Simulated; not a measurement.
# SiNH5O: molecular dynamics (part 1 of 4)

The run: molecular dynamics of SiNH5O. Method and program: RKS PBE-D4/def2-SVP.

It belongs to a series of runs on one base structure; here: dynamics from the start. Figures and captions count atoms from 1; the log counts them from 0 in places.

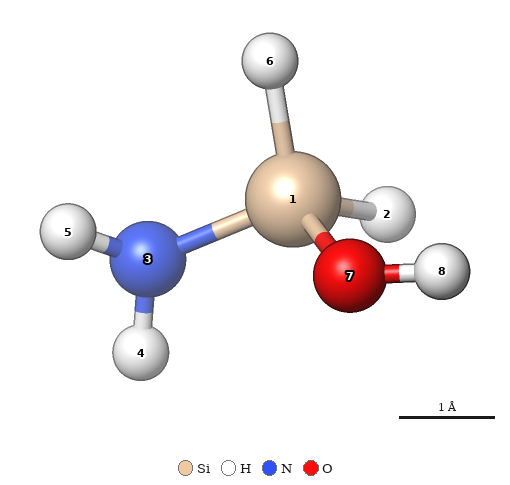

Figure 1. The input geometry (ball-and-stick view, seen at an oblique angle; atoms are numbered from 1 in the order of the input).

Input:
```yaml
crystal:
  periodic: [false, false, false]
  atoms:
    - { symbol: Si, position_ang: [0.085529, -0.029229, 0.074876] }
    - { symbol: H, position_ang: [0.093927, -0.186434, 1.574806] }
    - { symbol: "N", position_ang: [1.713861, 0.125359, -0.484544] }
    - { symbol: H, position_ang: [2.383907, -0.626672, -0.30473] }
    - { symbol: H, position_ang: [1.875729, 0.531554, -1.409031] }
    - { symbol: H, position_ang: [-0.597619, 1.252338, -0.319811] }
    - { symbol: O, position_ang: [-0.692674, -1.368493, -0.597573] }
    - { symbol: H, position_ang: [-1.43926, -1.714424, -0.077893] }
basis:
  gaussian: { orbitals: def2-SVP }
hamiltonian:
  xc: pbe
  dispersion: d4
md:
  timestep: 0.5
  n_steps: 166
  ensemble: nve_milne
  temperature: 500.0
  initial_velocities: maxwell_boltzmann
  seed: 147367
```

Machine: 1 thread of AMD EPYC (Zen 5), 32 GiB of memory available, shared host.

Launch command:
```bash
dft run input.yaml --threads 1 --pin off --max-ram 2048MiB --backend cpu --events-out ev --progress --plain --runs-dir out
```

Output:
```
Engine: dft, x86_64-unknown-linux-gnu
Functional definition: PBE
  parameter kappa = 0.804
  parameter beta = 0.06672455060314922
  exchange = pbe_x(kappa = kappa, mu = beta*pi^2/3)
  correlation = pbe_c(beta = beta)
801 factors; their error is unknown
mean field evaluation 1: about -11473.1586 eV, gradient 7.7e1 eV
mean field evaluation 2: about -11430.6557 eV, gradient 1.5e2 eV
mean field evaluation 4: about -11484.0532 eV, gradient 9.3e0 eV
mean field evaluation 8: about -11484.1805 eV, gradient 1.8e-1 eV
mean field -11484.18057973 eV, -422.0358520478 hartree, gradient 6.8e-5 eV, S^2 0.000000; 0 other end points of the search recorded, 0 dependent functions left out
the calculation of the forces begins
reference -11484.18061225 eV, -422.0358532430 hartree; 17, 17 occupied and 54, 54 virtual orbitals, 801 factors
md step     0: t =     0.00 fs  T =   500.0 K  F+E_penalty+E_count = -11484.29450299 eV  E_kin = 0.387780 eV  conserved = -11483.90672300 eV  (24 SCF iters)
these checks for a lower state are left out or cut short: starts, cluster_reference, orbital_swaps, neighbouring_geometries, increment
801 factors; their error is unknown
mean field evaluation 16: about -11484.2181 eV, gradient 1.1e0 eV
mean field -11484.17274209 eV, -422.0355640201 hartree, gradient 1.8e-5 eV, S^2 0.000000; 0 other end points of the search recorded, 0 dependent functions left out
the calculation of the forces begins
reference -11484.17277468 eV, -422.0355652175 hartree; 17, 17 occupied and 54, 54 virtual orbitals, 801 factors
md step     1: t =     0.50 fs  T =   489.9 K  F+E_penalty+E_count = -11484.28651346 eV  E_kin = 0.379942 eV  conserved = -11483.90657167 eV  (27 SCF iters, 3 dispersion substeps)
[... from here on the SCF iterations and repeated set-up lines of each step are left out, up to the last step ...]
md step     2: t =     1.00 fs  T =   462.5 K  F+E_penalty+E_count = -11484.26539382 eV  E_kin = 0.358681 eV  conserved = -11483.90671251 eV  (28 SCF iters, 3 dispersion substeps)
md step     3: t =     1.50 fs  T =   425.1 K  F+E_penalty+E_count = -11484.23646742 eV  E_kin = 0.329713 eV  conserved = -11483.90675488 eV  (28 SCF iters, 3 dispersion substeps)
md step     4: t =     2.00 fs  T =   386.1 K  F+E_penalty+E_count = -11484.20614963 eV  E_kin = 0.299426 eV  conserved = -11483.90672344 eV  (28 SCF iters, 3 dispersion substeps)
md step     5: t =     2.50 fs  T =   352.6 K  F+E_penalty+E_count = -11484.18017529 eV  E_kin = 0.273454 eV  conserved = -11483.90672126 eV  (28 SCF iters, 3 dispersion substeps)
md step     6: t =     3.00 fs  T =   329.5 K  F+E_penalty+E_count = -11484.16225719 eV  E_kin = 0.255519 eV  conserved = -11483.90673800 eV  (27 SCF iters, 3 dispersion substeps)
md step     7: t =     3.50 fs  T =   317.9 K  F+E_penalty+E_count = -11484.15325925 eV  E_kin = 0.246524 eV  conserved = -11483.90673504 eV  (27 SCF iters, 3 dispersion substeps)
md step     8: t =     4.00 fs  T =   315.1 K  F+E_penalty+E_count = -11484.15110509 eV  E_kin = 0.244370 eV  conserved = -11483.90673512 eV  (28 SCF iters, 3 dispersion substeps)
md step     9: t =     4.50 fs  T =   315.4 K  F+E_penalty+E_count = -11484.15130481 eV  E_kin = 0.244589 eV  conserved = -11483.90671628 eV  (28 SCF iters, 3 dispersion substeps)
md step    10: t =     5.00 fs  T =   311.5 K  F+E_penalty+E_count = -11484.14833395 eV  E_kin = 0.241592 eV  conserved = -11483.90674186 eV  (28 SCF iters, 3 dispersion substeps)
md step    11: t =     5.50 fs  T =   297.9 K  F+E_penalty+E_count = -11484.13779926 eV  E_kin = 0.231055 eV  conserved = -11483.90674416 eV  (28 SCF iters, 3 dispersion substeps)
md step    12: t =     6.00 fs  T =   273.2 K  F+E_penalty+E_count = -11484.11860768 eV  E_kin = 0.211893 eV  conserved = -11483.90671478 eV  (28 SCF iters, 3 dispersion substeps)
md step    13: t =     6.50 fs  T =   241.5 K  F+E_penalty+E_count = -11484.09408044 eV  E_kin = 0.187328 eV  conserved = -11483.90675233 eV  (28 SCF iters, 3 dispersion substeps)
md step    14: t =     7.00 fs  T =   211.4 K  F+E_penalty+E_count = -11484.07069648 eV  E_kin = 0.163938 eV  conserved = -11483.90675830 eV  (28 SCF iters, 3 dispersion substeps)
md step    15: t =     7.50 fs  T =   190.6 K  F+E_penalty+E_count = -11484.05454483 eV  E_kin = 0.147801 eV  conserved = -11483.90674359 eV  (28 SCF iters, 3 dispersion substeps)
md step    16: t =     8.00 fs  T =   181.6 K  F+E_penalty+E_count = -11484.04761827 eV  E_kin = 0.140870 eV  conserved = -11483.90674815 eV  (27 SCF iters, 3 dispersion substeps)
md step    17: t =     8.50 fs  T =   180.4 K  F+E_penalty+E_count = -11484.04664549 eV  E_kin = 0.139902 eV  conserved = -11483.90674396 eV  (26 SCF iters, 3 dispersion substeps)
md step    18: t =     9.00 fs  T =   178.9 K  F+E_penalty+E_count = -11484.04551741 eV  E_kin = 0.138774 eV  conserved = -11483.90674386 eV  (27 SCF iters, 3 dispersion substeps)
md step    19: t =     9.50 fs  T =   170.8 K  F+E_penalty+E_count = -11484.03916945 eV  E_kin = 0.132454 eV  conserved = -11483.90671589 eV  (28 SCF iters, 3 dispersion substeps)
md step    20: t =    10.00 fs  T =   154.0 K  F+E_penalty+E_count = -11484.02617455 eV  E_kin = 0.119454 eV  conserved = -11483.90672061 eV  (28 SCF iters, 3 dispersion substeps)
md step    21: t =    10.50 fs  T =   131.9 K  F+E_penalty+E_count = -11484.00901241 eV  E_kin = 0.102272 eV  conserved = -11483.90673993 eV  (28 SCF iters, 3 dispersion substeps)
md step    22: t =    11.00 fs  T =   110.7 K  F+E_penalty+E_count = -11483.99256607 eV  E_kin = 0.085846 eV  conserved = -11483.90672034 eV  (28 SCF iters, 3 dispersion substeps)
md step    23: t =    11.50 fs  T =    97.3 K  F+E_penalty+E_count = -11483.98215138 eV  E_kin = 0.075425 eV  conserved = -11483.90672600 eV  (28 SCF iters, 3 dispersion substeps)
md step    24: t =    12.00 fs  T =    96.8 K  F+E_penalty+E_count = -11483.98183865 eV  E_kin = 0.075106 eV  conserved = -11483.90673302 eV  (28 SCF iters, 3 dispersion substeps)
md step    25: t =    12.50 fs  T =   111.7 K  F+E_penalty+E_count = -11483.99337763 eV  E_kin = 0.086646 eV  conserved = -11483.90673184 eV  (27 SCF iters, 3 dispersion substeps)
md step    26: t =    13.00 fs  T =   140.6 K  F+E_penalty+E_count = -11484.01579325 eV  E_kin = 0.109065 eV  conserved = -11483.90672860 eV  (28 SCF iters, 3 dispersion substeps)
md step    27: t =    13.50 fs  T =   178.9 K  F+E_penalty+E_count = -11484.04546334 eV  E_kin = 0.138745 eV  conserved = -11483.90671839 eV  (27 SCF iters, 3 dispersion substeps)
md step    28: t =    14.00 fs  T =   219.3 K  F+E_penalty+E_count = -11484.07682448 eV  E_kin = 0.170084 eV  conserved = -11483.90674013 eV  (27 SCF iters, 3 dispersion substeps)
md step    29: t =    14.50 fs  T =   254.1 K  F+E_penalty+E_count = -11484.10377453 eV  E_kin = 0.197045 eV  conserved = -11483.90672974 eV  (27 SCF iters, 3 dispersion substeps)
md step    30: t =    15.00 fs  T =   277.1 K  F+E_penalty+E_count = -11484.12159705 eV  E_kin = 0.214882 eV  conserved = -11483.90671486 eV  (27 SCF iters, 3 dispersion substeps)
md step    31: t =    15.50 fs  T =   286.6 K  F+E_penalty+E_count = -11484.12900298 eV  E_kin = 0.222255 eV  conserved = -11483.90674806 eV  (27 SCF iters, 3 dispersion substeps)
md step    32: t =    16.00 fs  T =   286.7 K  F+E_penalty+E_count = -11484.12910439 eV  E_kin = 0.222361 eV  conserved = -11483.90674295 eV  (27 SCF iters, 3 dispersion substeps)
md step    33: t =    16.50 fs  T =   285.6 K  F+E_penalty+E_count = -11484.12821106 eV  E_kin = 0.221469 eV  conserved = -11483.90674235 eV  (27 SCF iters, 3 dispersion substeps)
md step    34: t =    17.00 fs  T =   291.0 K  F+E_penalty+E_count = -11484.13244592 eV  E_kin = 0.225694 eV  conserved = -11483.90675170 eV  (28 SCF iters, 3 dispersion substeps)
md step    35: t =    17.50 fs  T =   306.0 K  F+E_penalty+E_count = -11484.14405580 eV  E_kin = 0.237306 eV  conserved = -11483.90675011 eV  (28 SCF iters, 3 dispersion substeps)
md step    36: t =    18.00 fs  T =   326.9 K  F+E_penalty+E_count = -11484.16030865 eV  E_kin = 0.253554 eV  conserved = -11483.90675490 eV  (25 SCF iters, 3 dispersion substeps)
md step    37: t =    18.50 fs  T =   346.8 K  F+E_penalty+E_count = -11484.17565930 eV  E_kin = 0.268935 eV  conserved = -11483.90672399 eV  (28 SCF iters, 3 dispersion substeps)
md step    38: t =    19.00 fs  T =   359.2 K  F+E_penalty+E_count = -11484.18531196 eV  E_kin = 0.278583 eV  conserved = -11483.90672945 eV  (28 SCF iters, 3 dispersion substeps)
md step    39: t =    19.50 fs  T =   362.2 K  F+E_penalty+E_count = -11484.18766006 eV  E_kin = 0.280919 eV  conserved = -11483.90674137 eV  (27 SCF iters, 3 dispersion substeps)
md step    40: t =    20.00 fs  T =   358.0 K  F+E_penalty+E_count = -11484.18438940 eV  E_kin = 0.277671 eV  conserved = -11483.90671841 eV  (28 SCF iters, 3 dispersion substeps)
md step    41: t =    20.50 fs  T =   351.2 K  F+E_penalty+E_count = -11484.17907722 eV  E_kin = 0.272346 eV  conserved = -11483.90673137 eV  (28 SCF iters, 3 dispersion substeps)
md step    42: t =    21.00 fs  T =   346.4 K  F+E_penalty+E_count = -11484.17538024 eV  E_kin = 0.268648 eV  conserved = -11483.90673186 eV  (28 SCF iters, 3 dispersion substeps)
md step    43: t =    21.50 fs  T =   346.7 K  F+E_penalty+E_count = -11484.17564157 eV  E_kin = 0.268907 eV  conserved = -11483.90673416 eV  (28 SCF iters, 3 dispersion substeps)
md step    44: t =    22.00 fs  T =   352.6 K  F+E_penalty+E_count = -11484.18021341 eV  E_kin = 0.273481 eV  conserved = -11483.90673200 eV  (27 SCF iters, 3 dispersion substeps)
md step    45: t =    22.50 fs  T =   361.7 K  F+E_penalty+E_count = -11484.18723480 eV  E_kin = 0.280521 eV  conserved = -11483.90671387 eV  (27 SCF iters, 3 dispersion substeps)
md step    46: t =    23.00 fs  T =   369.0 K  F+E_penalty+E_count = -11484.19295079 eV  E_kin = 0.286202 eV  conserved = -11483.90674842 eV  (28 SCF iters, 3 dispersion substeps)
md step    47: t =    23.50 fs  T =   368.6 K  F+E_penalty+E_count = -11484.19259213 eV  E_kin = 0.285861 eV  conserved = -11483.90673152 eV  (28 SCF iters, 3 dispersion substeps)
md step    48: t =    24.00 fs  T =   354.7 K  F+E_penalty+E_count = -11484.18178813 eV  E_kin = 0.275082 eV  conserved = -11483.90670591 eV  (28 SCF iters, 3 dispersion substeps)
md step    49: t =    24.50 fs  T =   324.6 K  F+E_penalty+E_count = -11484.15853015 eV  E_kin = 0.251772 eV  conserved = -11483.90675781 eV  (28 SCF iters, 3 dispersion substeps)
md step    50: t =    25.00 fs  T =   281.3 K  F+E_penalty+E_count = -11484.12489618 eV  E_kin = 0.218153 eV  conserved = -11483.90674325 eV  (28 SCF iters, 3 dispersion substeps)
md step    51: t =    25.50 fs  T =   232.8 K  F+E_penalty+E_count = -11484.08730843 eV  E_kin = 0.180577 eV  conserved = -11483.90673124 eV  (28 SCF iters, 3 dispersion substeps)
md step    52: t =    26.00 fs  T =   190.3 K  F+E_penalty+E_count = -11484.05432370 eV  E_kin = 0.147557 eV  conserved = -11483.90676640 eV  (28 SCF iters, 3 dispersion substeps)
md step    53: t =    26.50 fs  T =   162.1 K  F+E_penalty+E_count = -11484.03246739 eV  E_kin = 0.125706 eV  conserved = -11483.90676173 eV  (28 SCF iters, 3 dispersion substeps)
md step    54: t =    27.00 fs  T =   149.8 K  F+E_penalty+E_count = -11484.02295015 eV  E_kin = 0.116196 eV  conserved = -11483.90675374 eV  (26 SCF iters, 3 dispersion substeps)
md step    55: t =    27.50 fs  T =   148.2 K  F+E_penalty+E_count = -11484.02165031 eV  E_kin = 0.114916 eV  conserved = -11483.90673391 eV  (28 SCF iters, 3 dispersion substeps)
md step    56: t =    28.00 fs  T =   148.9 K  F+E_penalty+E_count = -11484.02225147 eV  E_kin = 0.115512 eV  conserved = -11483.90673980 eV  (28 SCF iters, 3 dispersion substeps)
md step    57: t =    28.50 fs  T =   146.1 K  F+E_penalty+E_count = -11484.02005158 eV  E_kin = 0.113310 eV  conserved = -11483.90674181 eV  (28 SCF iters, 3 dispersion substeps)
md step    58: t =    29.00 fs  T =   138.1 K  F+E_penalty+E_count = -11484.01384179 eV  E_kin = 0.107133 eV  conserved = -11483.90670841 eV  (28 SCF iters, 3 dispersion substeps)
md step    59: t =    29.50 fs  T =   127.4 K  F+E_penalty+E_count = -11484.00555242 eV  E_kin = 0.098822 eV  conserved = -11483.90673089 eV  (28 SCF iters, 3 dispersion substeps)
md step    60: t =    30.00 fs  T =   118.5 K  F+E_penalty+E_count = -11483.99868036 eV  E_kin = 0.091937 eV  conserved = -11483.90674378 eV  (28 SCF iters, 3 dispersion substeps)
md step    61: t =    30.50 fs  T =   115.9 K  F+E_penalty+E_count = -11483.99659794 eV  E_kin = 0.089879 eV  conserved = -11483.90671923 eV  (27 SCF iters, 3 dispersion substeps)
md step    62: t =    31.00 fs  T =   122.0 K  F+E_penalty+E_count = -11484.00134849 eV  E_kin = 0.094622 eV  conserved = -11483.90672664 eV  (28 SCF iters, 3 dispersion substeps)
md step    63: t =    31.50 fs  T =   136.9 K  F+E_penalty+E_count = -11484.01294493 eV  E_kin = 0.106207 eV  conserved = -11483.90673768 eV  (28 SCF iters, 3 dispersion substeps)
md step    64: t =    32.00 fs  T =   158.0 K  F+E_penalty+E_count = -11484.02925599 eV  E_kin = 0.122522 eV  conserved = -11483.90673444 eV  (28 SCF iters, 3 dispersion substeps)
md step    65: t =    32.50 fs  T =   180.2 K  F+E_penalty+E_count = -11484.04645645 eV  E_kin = 0.139736 eV  conserved = -11483.90672087 eV  (27 SCF iters, 3 dispersion substeps)
md step    66: t =    33.00 fs  T =   197.7 K  F+E_penalty+E_count = -11484.06003708 eV  E_kin = 0.153307 eV  conserved = -11483.90672980 eV  (28 SCF iters, 3 dispersion substeps)
md step    67: t =    33.50 fs  T =   206.0 K  F+E_penalty+E_count = -11484.06649014 eV  E_kin = 0.159743 eV  conserved = -11483.90674737 eV  (28 SCF iters, 3 dispersion substeps)
md step    68: t =    34.00 fs  T =   204.3 K  F+E_penalty+E_count = -11484.06517375 eV  E_kin = 0.158446 eV  conserved = -11483.90672817 eV  (28 SCF iters, 3 dispersion substeps)
md step    69: t =    34.50 fs  T =   196.8 K  F+E_penalty+E_count = -11484.05939889 eV  E_kin = 0.152658 eV  conserved = -11483.90674124 eV  (28 SCF iters, 3 dispersion substeps)
md step    70: t =    35.00 fs  T =   191.9 K  F+E_penalty+E_count = -11484.05559756 eV  E_kin = 0.148836 eV  conserved = -11483.90676199 eV  (28 SCF iters, 3 dispersion substeps)
md step    71: t =    35.50 fs  T =   197.9 K  F+E_penalty+E_count = -11484.06021298 eV  E_kin = 0.153460 eV  conserved = -11483.90675317 eV  (28 SCF iters, 3 dispersion substeps)
md step    72: t =    36.00 fs  T =   218.2 K  F+E_penalty+E_count = -11484.07599699 eV  E_kin = 0.169243 eV  conserved = -11483.90675419 eV  (28 SCF iters, 3 dispersion substeps)
md step    73: t =    36.50 fs  T =   249.5 K  F+E_penalty+E_count = -11484.10025855 eV  E_kin = 0.193515 eV  conserved = -11483.90674386 eV  (25 SCF iters, 3 dispersion substeps)
md step    74: t =    37.00 fs  T =   283.3 K  F+E_penalty+E_count = -11484.12644240 eV  E_kin = 0.219696 eV  conserved = -11483.90674632 eV  (27 SCF iters, 3 dispersion substeps)
md step    75: t =    37.50 fs  T =   310.7 K  F+E_penalty+E_count = -11484.14768003 eV  E_kin = 0.240946 eV  conserved = -11483.90673354 eV  (26 SCF iters, 3 dispersion substeps)
md step    76: t =    38.00 fs  T =   326.1 K  F+E_penalty+E_count = -11484.15964602 eV  E_kin = 0.252930 eV  conserved = -11483.90671570 eV  (27 SCF iters, 3 dispersion substeps)
md step    77: t =    38.50 fs  T =   328.5 K  F+E_penalty+E_count = -11484.16151500 eV  E_kin = 0.254780 eV  conserved = -11483.90673550 eV  (27 SCF iters, 3 dispersion substeps)
md step    78: t =    39.00 fs  T =   320.5 K  F+E_penalty+E_count = -11484.15527955 eV  E_kin = 0.248551 eV  conserved = -11483.90672843 eV  (27 SCF iters, 3 dispersion substeps)
md step    79: t =    39.50 fs  T =   306.5 K  F+E_penalty+E_count = -11484.14443040 eV  E_kin = 0.237706 eV  conserved = -11483.90672485 eV  (27 SCF iters, 3 dispersion substeps)
md step    80: t =    40.00 fs  T =   291.4 K  F+E_penalty+E_count = -11484.13270528 eV  E_kin = 0.225974 eV  conserved = -11483.90673119 eV  (28 SCF iters, 3 dispersion substeps)
md step    81: t =    40.50 fs  T =   278.9 K  F+E_penalty+E_count = -11484.12301779 eV  E_kin = 0.216292 eV  conserved = -11483.90672556 eV  (28 SCF iters, 3 dispersion substeps)
md step    82: t =    41.00 fs  T =   270.8 K  F+E_penalty+E_count = -11484.11675307 eV  E_kin = 0.210013 eV  conserved = -11483.90674036 eV  (28 SCF iters, 3 dispersion substeps)
md step    83: t =    41.50 fs  T =   266.5 K  F+E_penalty+E_count = -11484.11341542 eV  E_kin = 0.206692 eV  conserved = -11483.90672343 eV  (27 SCF iters, 3 dispersion substeps)
md step    84: t =    42.00 fs  T =   263.0 K  F+E_penalty+E_count = -11484.11073296 eV  E_kin = 0.204009 eV  conserved = -11483.90672394 eV  (27 SCF iters, 3 dispersion substeps)
md step    85: t =    42.50 fs  T =   256.3 K  F+E_penalty+E_count = -11484.10550180 eV  E_kin = 0.198750 eV  conserved = -11483.90675150 eV  (28 SCF iters, 3 dispersion substeps)
md step    86: t =    43.00 fs  T =   242.8 K  F+E_penalty+E_count = -11484.09501718 eV  E_kin = 0.188296 eV  conserved = -11483.90672092 eV  (28 SCF iters, 3 dispersion substeps)
md step    87: t =    43.50 fs  T =   221.8 K  F+E_penalty+E_count = -11484.07872328 eV  E_kin = 0.171993 eV  conserved = -11483.90673010 eV  (28 SCF iters, 3 dispersion substeps)
md step    88: t =    44.00 fs  T =   196.6 K  F+E_penalty+E_count = -11484.05921170 eV  E_kin = 0.152454 eV  conserved = -11483.90675736 eV  (28 SCF iters, 3 dispersion substeps)
md step    89: t =    44.50 fs  T =   173.8 K  F+E_penalty+E_count = -11484.04150408 eV  E_kin = 0.134765 eV  conserved = -11483.90673920 eV  (28 SCF iters, 3 dispersion substeps)
md step    90: t =    45.00 fs  T =   159.8 K  F+E_penalty+E_count = -11484.03064921 eV  E_kin = 0.123902 eV  conserved = -11483.90674753 eV  (28 SCF iters, 3 dispersion substeps)
md step    91: t =    45.50 fs  T =   157.4 K  F+E_penalty+E_count = -11484.02885090 eV  E_kin = 0.122105 eV  conserved = -11483.90674594 eV  (28 SCF iters, 3 dispersion substeps)
```

Cost: the PBE-D4/def2-SVP dynamics run behind this (8 atoms in its input) took 1.9 min on one thread of AMD EPYC 9R45 (Zen 5). The machine was shared, and the program was a development build.
